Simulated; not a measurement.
**Geometry relaxation of CH5Ge (charge −1)**

The run: geometry relaxation of CH5Ge, charge −1, SMILES [CH3][GeH2-]. Method and program: RKS PBE0-D4/def2-TZVPPD.

Figures and captions count atoms from 1; the log counts them from 0 in places.

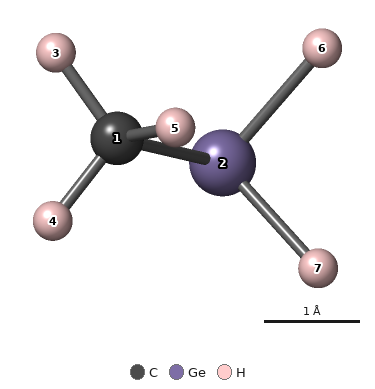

The input geometry (ball-and-stick view, seen at a tilt; atoms are numbered from 1 in the order of the input). Sticks mark near contacts.

Summary:

```csv
quantity,value
outcome,converged
total energy,−57628.7553 eV
mean-field energy,−57628.6486 eV
SCF solution under orbital rotations,stable
largest force (length of the vector) at the end,under 0.001 eV/Å
hardware,"4 threads of Intel Xeon (Sapphire Rapids), 64 GiB of memory available, shared host"
wall time,8.7 s (CPU time 30 s)
peak memory,0.38 GiB
```

Input:
```yaml
crystal:
  periodic: [false, false, false]
  atoms:
    - { symbol: C, position_ang: [-1.62404948, -0.14140384, 0.56439124] }
    - { symbol: Ge, position_ang: [0.34951891, 0.03519088, -0.08867764] }
    - { symbol: H, position_ang: [-2.26266989, 0.60322304, 0.0406121] }
    - { symbol: H, position_ang: [-2.01872149, -1.1480849, 0.30461783] }
    - { symbol: H, position_ang: [-1.75886561, 0.00460436, 1.65753777] }
    - { symbol: H, position_ang: [0.64139142, 1.39796656, 0.76407213] }
    - { symbol: H, position_ang: [0.96076614, -0.8920961, 1.10968657] }
total_charge: -1
basis:
  gaussian: { orbitals: def2-TZVPPD.json }
hamiltonian:
  xc: pbe0
  dispersion: d4
relax:
  f_tol: 0.002
  max_steps: 150
```

Command:
```bash
dft run input.yaml --threads 4 --pin off --max-ram 10240MiB --backend cpu --events-out ev --progress --plain --runs-dir out
```

Output:
```
The last accepted step is kept in [file] (removed where the run ends without a failure and the disk answers)
Engine: dft, x86_64-unknown-linux-gnu
Functional definition: PBE0
  parameter a = 0.25
  parameter kappa = 0.804
  parameter beta = 0.06672455060314922
  exchange = (1 - a)*pbe_x(kappa = kappa, mu = beta*pi^2/3) + a*exact_x
  correlation = pbe_c(beta = beta)
895 factors; their error is unknown
mean field evaluation 1: about -57627.0432 eV, gradient 2.8e1 eV
mean field evaluation 2: about -57626.5591 eV, gradient 3.2e1 eV
mean field evaluation 4: about -57628.4019 eV, gradient 8.8e-1 eV
mean field evaluation 8: about -57628.6274 eV, gradient 6.0e-2 eV
mean field -57628.62740942 eV, -2117.8129952096 hartree, gradient 1.7e-5 eV, S^2 0.000000; 0 other end points of the search recorded, 0 dependent functions left out
the calculation of the forces begins
reference -57628.62744325 eV, -2117.8129964529 hartree; 22, 22 occupied and 154, 154 virtual orbitals, 895 factors
relax step   1: F+E_penalty+E_count = -57628.73404839 eV  Δ(F+E_penalty+E_count) = +0.000e0 eV  max|allowed force component| = 5.135e-1 eV/Å  Δτ_max = 0.0000 Å  (26 SCF iters, accepted)
these checks for a lower state are left out or cut short: starts, cluster_reference, orbital_swaps, neighbouring_geometries, increment
895 factors; their error is unknown
mean field evaluation 16: about -57628.4159 eV, gradient 2.8e0 eV
mean field -57628.64590361 eV, -2117.8136748586 hartree, gradient 2.5e-5 eV, S^2 0.000000; 0 other end points of the search recorded, 0 dependent functions left out
the calculation of the forces begins
reference -57628.64593756 eV, -2117.8136761062 hartree; 22, 22 occupied and 154, 154 virtual orbitals, 895 factors
relax step   2: F+E_penalty+E_count = -57628.75252642 eV  Δ(F+E_penalty+E_count) = -1.848e-2 eV  max|allowed force component| = 1.537e-1 eV/Å  Δτ_max = 0.0302 Å  (30 SCF iters, accepted)
these checks for a lower state are left out or cut short: starts, cluster_reference, orbital_swaps, neighbouring_geometries, increment
895 factors; their error is unknown
mean field -57628.64804637 eV, -2117.8137536033 hartree, gradient 2.3e-5 eV, S^2 0.000000; 0 other end points of the search recorded, 0 dependent functions left out
the calculation of the forces begins
reference -57628.64808032 eV, -2117.8137548513 hartree; 22, 22 occupied and 154, 154 virtual orbitals, 895 factors
relax step   3: F+E_penalty+E_count = -57628.75479733 eV  Δ(F+E_penalty+E_count) = -2.271e-3 eV  max|allowed force component| = 3.059e-2 eV/Å  Δτ_max = 0.0199 Å  (32 SCF iters, accepted)
these checks for a lower state are left out or cut short: starts, cluster_reference, orbital_swaps, neighbouring_geometries, increment
895 factors; their error is unknown
mean field evaluation 32: about -57628.6484 eV, gradient 3.6e-1 eV
mean field -57628.64855542 eV, -2117.8137723108 hartree, gradient 2.3e-5 eV, S^2 0.000000; 0 other end points of the search recorded, 0 dependent functions left out
the calculation of the forces begins
reference -57628.64858939 eV, -2117.8137735590 hartree; 22, 22 occupied and 154, 154 virtual orbitals, 895 factors
relax step   4: F+E_penalty+E_count = -57628.75525669 eV  Δ(F+E_penalty+E_count) = -4.594e-4 eV  max|allowed force component| = 9.138e-3 eV/Å  Δτ_max = 0.0066 Å  (32 SCF iters, accepted)
these checks for a lower state are left out or cut short: starts, cluster_reference, orbital_swaps, neighbouring_geometries, increment
895 factors; their error is unknown
mean field -57628.64855961 eV, -2117.8137724647 hartree, gradient 2.3e-5 eV, S^2 0.000000; 0 other end points of the search recorded, 0 dependent functions left out
the calculation of the forces begins
reference -57628.64859358 eV, -2117.8137737130 hartree; 22, 22 occupied and 154, 154 virtual orbitals, 895 factors
relax step   5: F+E_penalty+E_count = -57628.75526150 eV  Δ(F+E_penalty+E_count) = -4.814e-6 eV  max|allowed force component| = 2.727e-3 eV/Å  Δτ_max = 0.0005 Å  (33 SCF iters, accepted)
these checks for a lower state are left out or cut short: starts, cluster_reference, orbital_swaps, neighbouring_geometries, increment
895 factors; their error is unknown
mean field -57628.64855847 eV, -2117.8137724230 hartree, gradient 2.3e-5 eV, S^2 0.000000; 0 other end points of the search recorded, 0 dependent functions left out
the calculation of the forces begins
reference -57628.64859244 eV, -2117.8137736713 hartree; 22, 22 occupied and 154, 154 virtual orbitals, 895 factors
relax step   6: F+E_penalty+E_count = -57628.75526166 eV  Δ(F+E_penalty+E_count) = -1.600e-7 eV  max|allowed force component| = 4.868e-4 eV/Å  Δτ_max = 0.0001 Å  (33 SCF iters, accepted)
895 factors; their error is unknown
mean field evaluation 64: about -57628.6484 eV, gradient 3.8e-1 eV
```

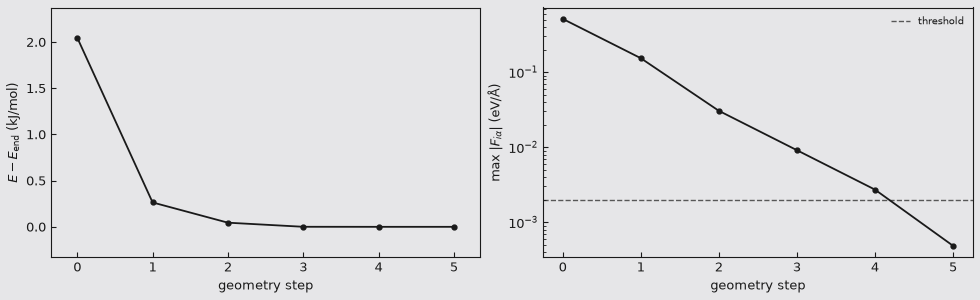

Progress of the relaxation, step by step (the first geometry is step 0 here and step 1 in the log).

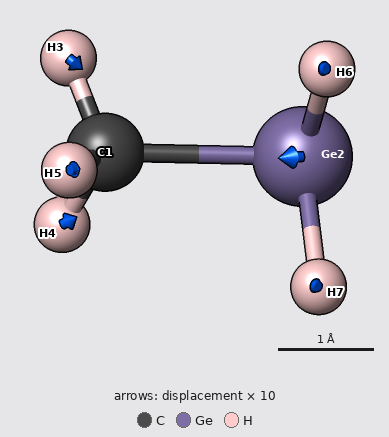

The starting structure with the displacements as blue arrows, magnified 10 times (ball-and-stick view, seen at a tilt). The two geometries are laid on each other by the best rigid fit. The energy falls by 2.05 kJ/mol in 5 geometry steps. Largest force component: 0.51 eV/Å at the start, 0.00049 eV/Å at the end. Ge2 moves most after the best rigid fit: 0.030 Å. By element the largest moves are Ge 0.030 Å, H 0.021 Å, C 0.002 Å. Distances before and after: C1–Ge2 2.086 → 2.060 Å, C1–H5 1.111 → 1.094 Å, C1–H3 1.112 → 1.095 Å, Ge2–H6 1.634 → 1.619 Å. (Atoms are counted from 1 in the order of the input.)

```
mean field -57628.64855847 eV, -2117.8137724230 hartree, gradient 2.3e-5 eV, S^2 0.000000; 1 other end points of the search recorded, 0 dependent functions left out
the calculation of the forces begins
reference -57628.64859244 eV, -2117.8137736713 hartree; 22, 22 occupied and 154, 154 virtual orbitals, 895 factors
Total energy: -57628.75529563 eV, -2117.8176949411 hartree
Atom 0 at    -1.623992    -0.141005     0.566826 Å, force     0.000060     0.000084     0.000487 eV/Å
Atom 1 at     0.327478     0.035299    -0.067854 Å, force     0.000115     0.000032     0.000021 eV/Å
Atom 2 at    -2.244309     0.595407     0.044964 Å, force    -0.000072     0.000008    -0.000084 eV/Å
Atom 3 at    -2.003153    -1.134775     0.305873 Å, force    -0.000056    -0.000057    -0.000065 eV/Å
Atom 4 at    -1.749848     0.003860     1.643801 Å, force    -0.000044    -0.000043    -0.000267 eV/Å
Atom 5 at     0.631054     1.394662     0.756669 Å, force     0.000003    -0.000019    -0.000044 eV/Å
Atom 6 at     0.950142    -0.894048     1.101962 Å, force    -0.000007    -0.000006    -0.000048 eV/Å
Dipole moment:    -0.328000    -0.040750     0.033006 e Å
```

Trajectory as extended XYZ (Å, eV, eV/Å), 6 frames, from step=1 to step=6:
```
7
Properties=species:S:1:pos:R:3:forces:R:3 step=1 energy=-57628.73405
C    -1.6240   -0.1414    0.5644   -0.3463  -0.0403   0.0529
Ge    0.3495    0.0352   -0.0887   -0.2019   0.0307   0.3907
H    -2.2627    0.6032    0.0406    0.3042  -0.3303   0.2254
H    -2.0187   -1.1481    0.3046    0.1957   0.4502   0.1077
H    -1.7589    0.0046    1.6575    0.1049  -0.0628  -0.5135
H     0.6414    1.3980    0.7641   -0.0159  -0.1126  -0.1182
H     0.9608   -0.8921    1.1097   -0.0407   0.0650  -0.1451
7
Properties=species:S:1:pos:R:3:forces:R:3 step=2 energy=-57628.75253
C    -1.6260   -0.1417    0.5640   -0.1057  -0.0045   0.0682
Ge    0.3354    0.0372   -0.0621   -0.0597  -0.0116  -0.0220
H    -2.2541    0.5971    0.0435    0.1190  -0.1043   0.0678
H    -2.0121   -1.1393    0.3052    0.0839   0.1473   0.0299
H    -1.7528    0.0037    1.6461    0.0084  -0.0220  -0.1537
H     0.6374    1.4061    0.7535   -0.0150  -0.0584   0.0134
H     0.9595   -0.9037    1.1020   -0.0307   0.0535  -0.0035
7
Properties=species:S:1:pos:R:3:forces:R:3 step=3 energy=-57628.75480
C    -1.6205   -0.1403    0.5686   -0.0186  -0.0058  -0.0213
Ge    0.3261    0.0346   -0.0711    0.0084   0.0031   0.0131
H    -2.2392    0.5954    0.0458   -0.0285   0.0201  -0.0154
H    -1.9983   -1.1331    0.3064   -0.0214  -0.0306  -0.0077
H    -1.7510    0.0037    1.6444    0.0170   0.0062   0.0254
H     0.6261    1.3902    0.7569    0.0179   0.0296  -0.0010
H     0.9442   -0.8912    1.1012    0.0253  -0.0227   0.0069
7
Properties=species:S:1:pos:R:3:forces:R:3 step=4 energy=-57628.75526
C    -1.6236   -0.1410    0.5665   -0.0091  -0.0003   0.0063
Ge    0.3276    0.0353   -0.0678    0.0011  -0.0005  -0.0046
H    -2.2447    0.5953    0.0452    0.0026   0.0005  -0.0020
H    -2.0036   -1.1347    0.3060    0.0027  -0.0003  -0.0019
H    -1.7499    0.0038    1.6435    0.0021   0.0002  -0.0006
H     0.6312    1.3943    0.7567   -0.0001   0.0029   0.0010
H     0.9502   -0.8936    1.1020    0.0006  -0.0024   0.0018
7
Properties=species:S:1:pos:R:3:forces:R:3 step=5 energy=-57628.75526
C    -1.6240   -0.1410    0.5669    0.0014  -0.0002  -0.0027
Ge    0.3275    0.0353   -0.0679   -0.0011   0.0000   0.0009
H    -2.2443    0.5954    0.0450    0.0000   0.0001   0.0003
H    -2.0032   -1.1348    0.3058    0.0000   0.0000   0.0003
H    -1.7498    0.0039    1.6438   -0.0004   0.0002   0.0016
H     0.6311    1.3946    0.7567    0.0000   0.0000  -0.0002
H     0.9502   -0.8940    1.1020    0.0000   0.0000  -0.0002
7
Properties=species:S:1:pos:R:3:forces:R:3 step=6 energy=-57628.75526
C    -1.6240   -0.1410    0.5668    0.0001   0.0001   0.0005
Ge    0.3275    0.0353   -0.0679    0.0001   0.0000   0.0000
H    -2.2443    0.5954    0.0450   -0.0001   0.0000  -0.0001
H    -2.0032   -1.1348    0.3059   -0.0001  -0.0001  -0.0001
H    -1.7498    0.0039    1.6438    0.0000   0.0000  -0.0003
H     0.6311    1.3947    0.7567    0.0000   0.0000   0.0000
H     0.9501   -0.8940    1.1020    0.0000   0.0000   0.0000
```
